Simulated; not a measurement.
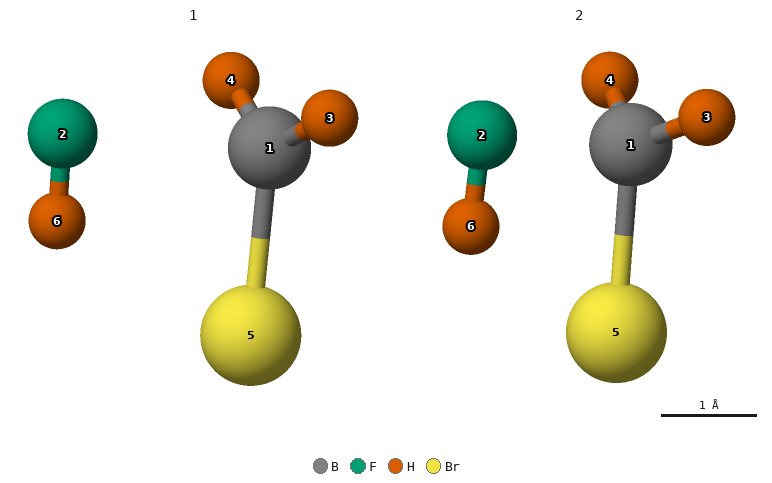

Two geometries of BH3BrF, drawn at one scale. One is the start of a relaxation, the other its converged end. A ball-and-stick model, seen at a tilt.

These are results of RKS PBE/def2-SVP, not measurements. Settings: no spin polarisation; force threshold 0.03 eV/Å; at most 50 steps.

Q: Which of the two is the end point?

A: Structure 2 is the relaxed one. The run was meant to prepare an end point of a later path (reaction) calculation, from a guessed geometry; whether the relaxed structure still is that end point isn't judged here. After 8 geometry steps the energy has fallen by 18.0 kJ/mol. Largest force component: 1.1 eV/Å at the start, 0.017 eV/Å at the end. F2 moves most after the best rigid fit: 0.41 Å. Largest moves by element: F 0.41 Å, H 0.35 Å, B 0.30 Å, Br 0.25 Å. Near-neighbour distances that change, for instance: B1–F2 2.513 → 1.804 Å, Br5–H6 2.747 → 2.187 Å, F2–H6 0.933 → 0.976 Å, B1–Br5 2.006 → 2.011 Å. Among the angles between lasting bonds that change: H3–B1–H4 128.2° → 124.2°.

Limits of the set-up: the start holds two separate molecules, 2.5 Å apart at their closest, whose relative position is a soft coordinate and is computed without a dispersion correction.

Run time: the PBE/def2-SVP relaxation behind this (6 atoms in its input) needed 17 s (wall time) on one thread of Arm Neoverse V2, with a peak memory of 0.13 GiB. Launch command: `dft run input.yaml --threads 1 --pin off --max-ram 2048MiB --backend cpu --events-out ev --progress --plain --runs-dir out`. The host was shared, and the program was a development build.
